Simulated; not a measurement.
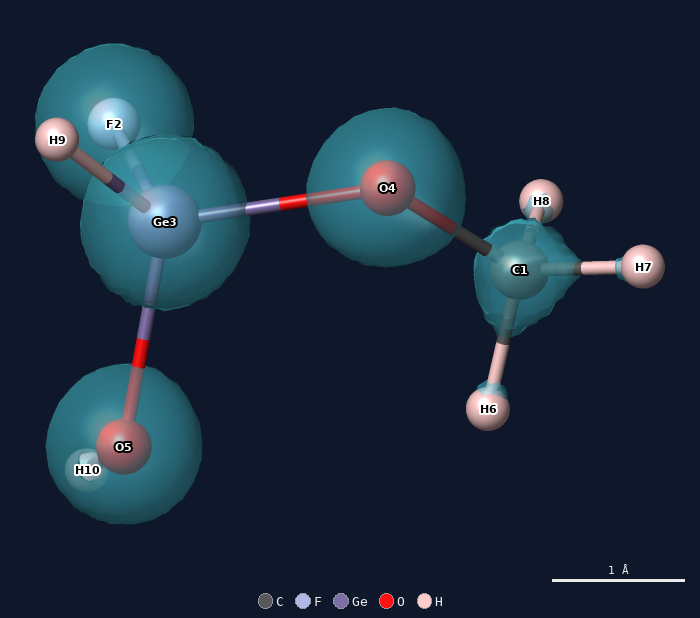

The picture shows: CH$_{5}$FGeO$_{2}$. Isosurface of the electron density at 2 e/Å³ (cyan), seen at a tilt.

Geometry: PBE0-D3(BJ)/def2-SVP.

These are results of an electronic-structure code, isolated molecule in a Gaussian basis; Kohn-Sham density functional theory, functional PBE0, not measurements.

```xyz
10

C    -0.1506    1.5256   -0.9785
F     2.2867    0.8988   -3.3521
Ge    2.4111    0.7367   -1.6241
O     0.8112    0.4972   -0.9592
O     3.0581    2.2862   -1.0967
H     0.2843    2.5045   -0.7109
H    -0.9300    1.2822   -0.2408
H    -0.6290    1.6138   -1.9696
H     3.2705   -0.4625   -1.2625
H     3.1821    2.8961   -1.8334
```

> Which contacts does the surface bridge?

At this value the surface falls into eight separate pieces. It bridges the sampled O–H (0.96 Å) contacts, where the density stays above the isovalue. It is pinched off along the sampled C–O (1.41 Å), Ge–F (1.74 Å) and Ge–O (1.75 Å) contacts. On the grid the lowest density along these lines, outside the cores, is 1.7 e/Å³ (C–O, 1.41 Å), 0.96 e/Å³ (Ge–F, 1.74 Å), 1 e/Å³ (Ge–O, 1.75 Å) and 2.4 e/Å³ (O–H, 0.96 Å).

The run behind this (10 atoms in its input) took 25 s of wall time on 2 threads of Intel Xeon at 2.5 GHz (Skylake/Cascade Lake). The command was `dft run input.yaml --threads 2 --pin off --max-ram 4350MiB --events-out events.jsonl --progress --plain --runs-dir runs`. The host was shared, and the program was a development build.
